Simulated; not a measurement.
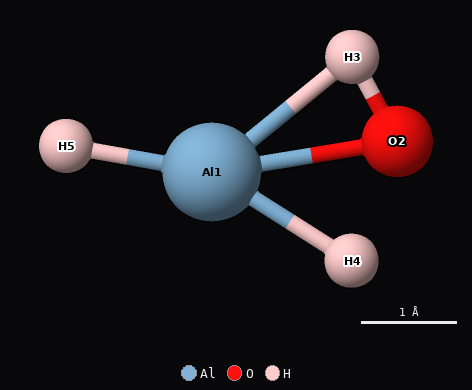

*The input geometry (ball-and-stick view, seen on its broad side; atoms are numbered from 1 in the order of the input). Sticks mark near contacts.*

# Geometry relaxation, with input and output: AlH3O (part 1 of 2)

AlH3O, computed with RKS PBE-D4/def2-SVPD.

The input holds or restrains some coordinates. It belongs to a series of runs on one base structure; here: pulled along the bonds that form and break, towards end B. Figures and captions count atoms from 1; the log counts them from 0 in places.

### Input file
```yaml
crystal:
  periodic: [false, false, false]
  atoms:
    - { symbol: Al, position_ang: [0.0, 0.0, 0.0] }
    - { symbol: O, position_ang: [1.2704, 0.0, 1.5187] }
    - { symbol: H, position_ang: [0.3609, -0.2814, 1.8559] }
    - { symbol: H, position_ang: [1.7458, 0.0, 0.2228] }
    - { symbol: H, position_ang: [-1.351, 0.0, -0.78] }
basis:
  gaussian: { orbitals: def2-SVPD }
hamiltonian:
  xc: pbe
  dispersion: d4
relax:
  f_tol: 0.15
  max_steps: 25
  restrain:
    - { distance: [1, 3], at: 1.01, k: 30.0 }
    - { distance: [0, 1], at: 2.98, k: 30.0 }
    - { distance: [0, 3], at: 2.76, k: 30.0 }
output:
  orbitals: {}
```

Launch command:
```bash
dft run input.yaml --threads 2 --pin off --max-ram 3072MiB --backend cpu --events-out ev --progress --plain --runs-dir out
```

### What the program printed
```
The last accepted step is kept in [file] (removed where the run ends without a failure and the disk answers)
Engine: dft, aarch64-unknown-linux-gnu
Functional definition: PBE
  parameter kappa = 0.804
  parameter beta = 0.06672455060314922
  exchange = pbe_x(kappa = kappa, mu = beta*pi^2/3)
  correlation = pbe_c(beta = beta)
606 factors; their error is unknown
mean field evaluation 1: about -8670.1598 eV, gradient 6.6e1 eV
mean field evaluation 2: about -8510.5932 eV, gradient 2.0e2 eV
mean field evaluation 4: about -8677.4191 eV, gradient 2.3e1 eV
mean field evaluation 8: about -8679.5668 eV, gradient 3.3e-1 eV
mean field evaluation 16: about -8679.5302 eV, gradient 3.7e-5 eV
mean field -8679.53021758 eV, -318.9668522991 hartree, gradient 3.7e-5 eV, S^2 0.000000; 1 other end points of the search recorded, 0 dependent functions left out
the calculation of the forces begins
reference -8679.53026040 eV, -318.9668538728 hartree; 12, 12 occupied and 59, 59 virtual orbitals, 606 factors
relax step   1: F+E_penalty+E_count = -8679.57329767 eV  Δ(F+E_penalty+E_count) = +0.000e0 eV  max|allowed force component| = 3.341e0 eV/Å  E_restraint = 32.05884354 eV  max|allowed force component, restraints' pulls added| = 4.567e1 eV/Å  Δτ_max = 0.0000 Å  (40 SCF iters, accepted)
  distance O 1 - H 3 = 1.3803 Å
  distance Al 0 - O 1 = 1.9800 Å
  distance Al 0 - H 3 = 1.7600 Å
these checks for a lower state are left out or cut short: starts, cluster_reference, orbital_swaps, neighbouring_geometries, increment
606 factors; their error is unknown
mean field -8678.62530393 eV, -318.9335973358 hartree, gradient 6.3e-6 eV, S^2 0.000000; 0 other end points of the search recorded, 0 dependent functions left out
[... from here on the field's lines of each further geometry are left out, up to the last ...]
relax step   2: F+E_penalty+E_count = -8678.68115307 eV  Δ(F+E_penalty+E_count) = +8.921e-1 eV  max|allowed force component| = 5.798e0 eV/Å  E_restraint = 17.50413892 eV  max|allowed force component, restraints' pulls added| = 2.985e1 eV/Å  Δτ_max = 0.1952 Å  (38 SCF iters, accepted)
relax step   3: F+E_penalty+E_count = -8678.18734864 eV  Δ(F+E_penalty+E_count) = +4.938e-1 eV  max|allowed force component| = 8.119e0 eV/Å  E_restraint = 6.50404961 eV  max|allowed force component, restraints' pulls added| = 1.391e1 eV/Å  Δτ_max = 0.1948 Å  (38 SCF iters, accepted)
relax step   4: F+E_penalty+E_count = -8679.27860472 eV  Δ(F+E_penalty+E_count) = -1.091e0 eV  max|allowed force component| = 7.989e0 eV/Å  E_restraint = 0.88361112 eV  max|allowed force component, restraints' pulls added| = 7.989e0 eV/Å  Δτ_max = 0.1976 Å  (37 SCF iters, accepted)
relax step   5: F+E_penalty+E_count = -8680.94771438 eV  Δ(F+E_penalty+E_count) = -1.669e0 eV  max|allowed force component| = 3.869e0 eV/Å  E_restraint = 0.02023084 eV  max|allowed force component, restraints' pulls added| = 3.869e0 eV/Å  Δτ_max = 0.1950 Å  (35 SCF iters, accepted)
relax step   6: F+E_penalty+E_count = -8681.61993716 eV  Δ(F+E_penalty+E_count) = -6.722e-1 eV  max|allowed force component| = 1.644e0 eV/Å  E_restraint = 0.04620878 eV  max|allowed force component, restraints' pulls added| = 2.754e0 eV/Å  Δτ_max = 0.1908 Å  (33 SCF iters, accepted)
relax step   7: F+E_penalty+E_count = -8681.75737665 eV  Δ(F+E_penalty+E_count) = -1.374e-1 eV  max|allowed force component| = 5.884e-1 eV/Å  E_restraint = 0.04066159 eV  max|allowed force component, restraints' pulls added| = 1.187e0 eV/Å  Δτ_max = 0.1951 Å  (35 SCF iters, accepted)
relax step   8: F+E_penalty+E_count = -8681.83651235 eV  Δ(F+E_penalty+E_count) = -7.914e-2 eV  max|allowed force component| = 4.917e-1 eV/Å  E_restraint = 0.00557426 eV  max|allowed force component, restraints' pulls added| = 2.354e-1 eV/Å  Δτ_max = 0.1990 Å  (33 SCF iters, accepted)
relax step   9: F+E_penalty+E_count = -8681.88305579 eV  Δ(F+E_penalty+E_count) = -4.654e-2 eV  max|allowed force component| = 5.325e-1 eV/Å  E_restraint = 0.00655222 eV  max|allowed force component, restraints' pulls added| = 3.693e-1 eV/Å  Δτ_max = 0.1373 Å  (28 SCF iters, accepted)
relax step  10: F+E_penalty+E_count = -8681.86385077 eV  Δ(F+E_penalty+E_count) = +1.921e-2 eV  max|allowed force component| = 2.487e0 eV/Å  E_restraint = 0.00605062 eV  max|allowed force component, restraints' pulls added| = 2.269e0 eV/Å  Δτ_max = 0.1953 Å  (32 SCF iters, rejected (line search))
relax step  11: F+E_penalty+E_count = -8681.91244333 eV  Δ(F+E_penalty+E_count) = -2.939e-2 eV  max|allowed force component| = 5.119e-1 eV/Å  E_restraint = 0.00603826 eV  max|allowed force component, restraints' pulls added| = 2.850e-1 eV/Å  Δτ_max = 0.0976 Å  (29 SCF iters, accepted)
relax step  12: F+E_penalty+E_count = -8681.94004299 eV  Δ(F+E_penalty+E_count) = -2.760e-2 eV  max|allowed force component| = 7.864e-1 eV/Å  E_restraint = 0.00363455 eV  max|allowed force component, restraints' pulls added| = 5.689e-1 eV/Å  Δτ_max = 0.0974 Å  (29 SCF iters, accepted)
relax step  13: F+E_penalty+E_count = -8681.97773467 eV  Δ(F+E_penalty+E_count) = -3.769e-2 eV  max|allowed force component| = 5.631e-1 eV/Å  E_restraint = 0.00515322 eV  max|allowed force component, restraints' pulls added| = 2.440e-1 eV/Å  Δτ_max = 0.1499 Å  (29 SCF iters, accepted)
relax step  14: F+E_penalty+E_count = -8681.99966286 eV  Δ(F+E_penalty+E_count) = -2.193e-2 eV  max|allowed force component| = 5.973e-1 eV/Å  E_restraint = 0.00731582 eV  max|allowed force component, restraints' pulls added| = 6.998e-2 eV/Å  Δτ_max = 0.2000 Å  (33 SCF iters, accepted)
relax step  15: F+E_penalty+E_count = -8681.96028378 eV  Δ(F+E_penalty+E_count) = +3.938e-2 eV  max|allowed force component| = 1.304e0 eV/Å  E_restraint = 0.01636315 eV  max|allowed force component, restraints' pulls added| = 1.169e0 eV/Å  Δτ_max = 0.1952 Å  (34 SCF iters, rejected (line search))
relax step  16: F+E_penalty+E_count = -8681.99833022 eV  Δ(F+E_penalty+E_count) = +1.333e-3 eV  max|allowed force component| = 6.196e-1 eV/Å  E_restraint = 0.00490057 eV  max|allowed force component, restraints' pulls added| = 1.929e-1 eV/Å  Δτ_max = 0.0945 Å  (27 SCF iters, accepted)
the calculation of the forces begins
reference -8681.94804039 eV, -319.0557056484 hartree; 12, 12 occupied and 59, 59 virtual orbitals, 606 factors
relax step  17: F+E_penalty+E_count = -8682.00199535 eV  Δ(F+E_penalty+E_count) = -3.665e-3 eV  max|allowed force component| = 5.865e-1 eV/Å  E_restraint = 0.00727218 eV  max|allowed force component, restraints' pulls added| = 6.336e-2 eV/Å  Δτ_max = 0.0433 Å  (28 SCF iters, accepted)
  distance O 1 - H 3 = 0.9905 Å
  distance Al 0 - O 1 = 2.9701 Å
  distance Al 0 - H 3 = 2.7627 Å
606 factors; their error is unknown
mean field evaluation 160: about -8681.9480 eV, gradient 1.3e-3 eV
```

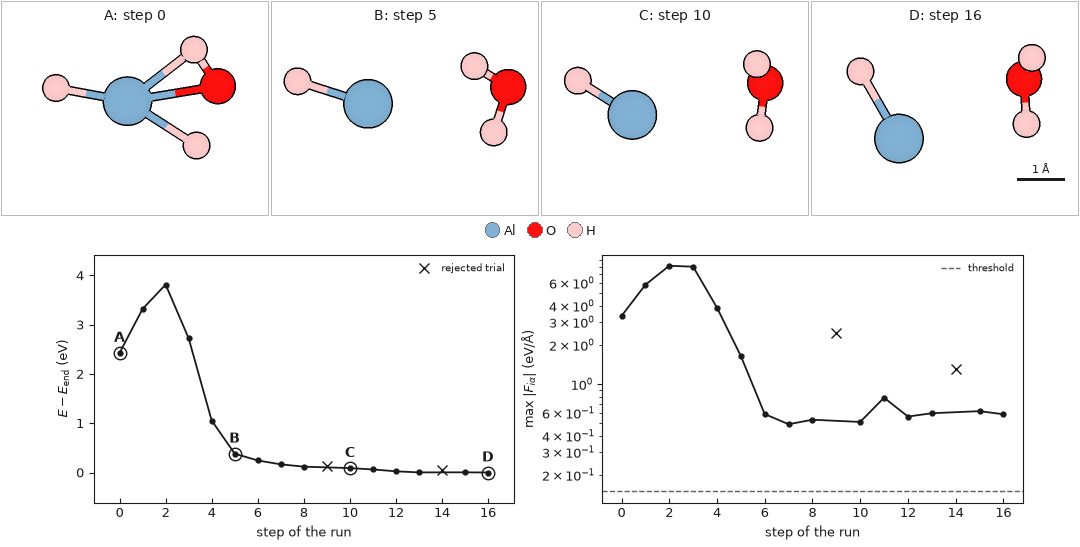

*Frames of the restrained relaxation (ball-and-stick view, seen at a tilt) above the curves, on which the letters mark them (the first geometry is step 0 here and step 1 in the log).*

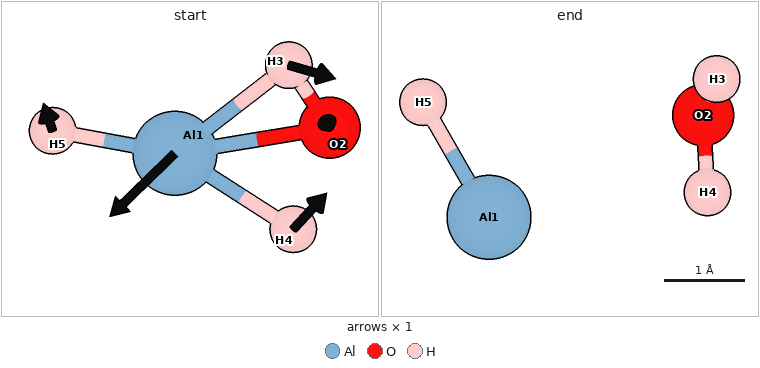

*Before (left) and after (right) the restrained relaxation, at one scale (ball-and-stick view, seen at a tilt). The black arrows give the displacements, at true length.*

The atom that moves furthest after the best rigid fit is Al1 (1.15 Å). Largest moves by element: Al 1.15 Å, H 0.67 Å, O 0.31 Å. Among the contacts that change: Al1–H3 1.911 → 3.448 Å, Al1–H4 1.760 → 2.763 Å, Al1–O2 1.980 → 2.970 Å, O2–H4 1.380 → 0.991 Å. New bonds form: O2–H4 (1.38 → 0.99 Å). Bonds break: Al1–H4 (1.76 → 2.76 Å), Al1–O2 (1.98 → 2.97 Å). Over 16 geometry steps the energy falls by 2.429 eV. Largest force component: 3.3 eV/Å at the start, 0.59 eV/Å at the end. The line search rejected the trial steps at points 9, 14 (counted from 0) and went back. (Atoms are counted from 1 in the order of the input.)

```
mean field -8681.94799602 eV, -319.0557040179 hartree, gradient 1.0e-5 eV, S^2 0.000000; 1 other end points of the search recorded, 0 dependent functions left out
the calculation of the forces begins
reference -8681.94804039 eV, -319.0557056484 hartree; 12, 12 occupied and 59, 59 virtual orbitals, 606 factors
Total energy: -8682.00203972 eV, -319.0576900874 hartree
Atom 0 at    -0.295274    -0.441308    -1.022912 Å, force     0.091442     0.075588     0.187710 eV/Å
Atom 1 at     1.256104     0.324559     1.391243 Å, force     0.131464    -0.381588    -0.586550 eV/Å
Atom 2 at     0.992948    -0.203752     2.166298 Å, force     0.016986    -0.029767    -0.018248 eV/Å
Atom 3 at     1.763699    -0.299944     0.813760 Å, force    -0.236874     0.338046     0.419895 eV/Å
Atom 4 at    -1.691377     0.339045    -0.530990 Å, force    -0.003018    -0.002280    -0.002807 eV/Å
Dipole moment:     0.126886    -0.282220     0.188678 e Å
```

### Trajectory as extended XYZ (Å, eV, eV/Å), 17 frames, from step=1 to step=17
```
5
Properties=species:S:1:pos:R:3:forces:R:3 step=1 energy=-8679.57330
Al    0.0000    0.0000    0.0000    3.3408   0.4253  -1.3036
O     1.2704    0.0000    1.5187   -2.1091   0.4219   1.4382
H     0.3609   -0.2814    1.8559    0.6003  -0.5379   1.4821
H     1.7458    0.0000    0.2228   -0.5510  -0.2999  -1.8596
H    -1.3510    0.0000   -0.7800   -1.2810  -0.0094   0.2429
5
Properties=species:S:1:pos:R:3:forces:R:3 step=2 energy=-8678.68115
Al   -0.1657    0.0028   -0.1032    5.7979   0.1732   0.8164
O     1.3400   -0.0013    1.5553   -0.8020   0.3961   0.0950
H     0.3783   -0.2808    1.8606    1.6302  -0.1918  -0.2657
H     1.8517   -0.0020    0.2934   -2.2048  -0.4290   1.0050
H    -1.3782   -0.0001   -0.7887   -4.4214   0.0514  -1.6508
5
Properties=species:S:1:pos:R:3:forces:R:3 step=3 energy=-8678.18735
Al   -0.3239    0.0040   -0.2168    7.7345  -0.0381   2.9508
O     1.4582   -0.0015    1.5875    0.1335  -0.0922  -0.8924
H     0.4125   -0.2770    1.8417    3.2355   0.4586  -1.7368
H     1.9252   -0.0078    0.4247   -2.9845  -0.4125   3.6755
H    -1.4458    0.0008   -0.8197   -8.1191   0.0842  -3.9970
```

Run time: the PBE-D4/def2-SVPD relaxation behind this (5 atoms in its input) took 15 s on 2 threads of Arm Neoverse V1, with a peak memory of 0.11 GiB. The host was shared, so the time is rough. The program was a development build.
